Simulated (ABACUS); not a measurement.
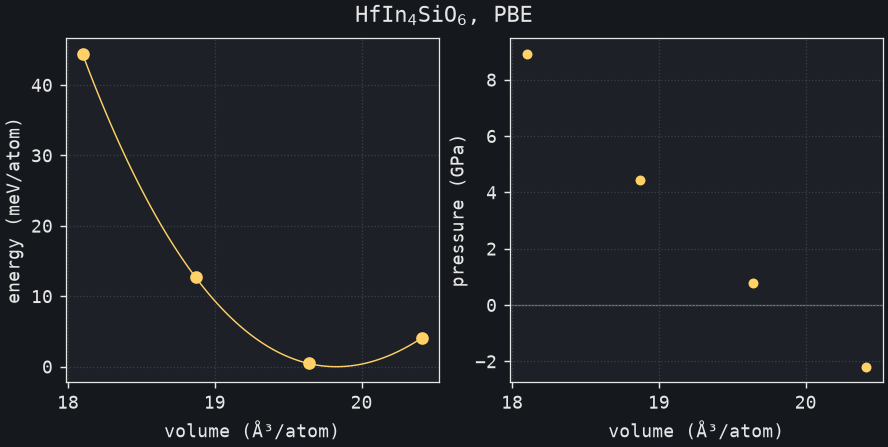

The figure shows the energy and pressure against volume for HfIn₄SiO₆, space group P1 (No. 1) (cell built by us, not taken from a database).

Cell as given: a = 5.699 Å, b = 6.149 Å, c = 7.308 Å, α = 98.49°, β = 111.85°, γ = 96.55°; 12 atoms.

Computed with ABACUS 3.10.1: DFT in plane waves or numerical atomic orbitals with pseudopotentials, no spin polarisation; energies at scaled volumes of the given cell, shape and fractions fixed, counted from the fit's minimum, third-order Birch-Murnaghan fit. Level: PBE.

- k mesh: 4×4×3
- occupations: Fermi–Dirac
- smearing width: 0.05 eV
- potentials: SG15 ONCV 1.2 PBE
- wave cutoff: 1361 eV
- density cutoff: 5442 eV
- program settings: basis DZP

Q: Give the fitted equation-of-state parameters.

A: A third-order Birch–Murnaghan fit gives V0 = 19.83 Å³/atom, B0 = 80.4 GPa and B′ = 4.3.

Q: Read off the course of the pressure.

A: It falls from 8.91 GPa at volume 18.10 Å³/atom to −2.19 GPa at 20.41 Å³/atom, and changes sign near 19.84 Å³/atom.

Keep in mind: home made orbitals; shape and atomic fractions are frozen while scaling, which makes layered, chain and framework solids too stiff.

The computed values:

```
volume (Å³/atom)  energy (meV/atom)  pressure (GPa)
           18.10              44.36            8.91
           18.87              12.67            4.43
           19.64               0.45            0.78
           20.41               4.08           -2.19
```

Timing: 4 of the runs behind this (PBE equation of state; inputs of 12 atoms) needed 54 to 55 s of wall time each, on 4 MPI ranks of Intel Xeon Platinum 8259CL (Skylake/Cascade Lake). The hosts were shared with other jobs.
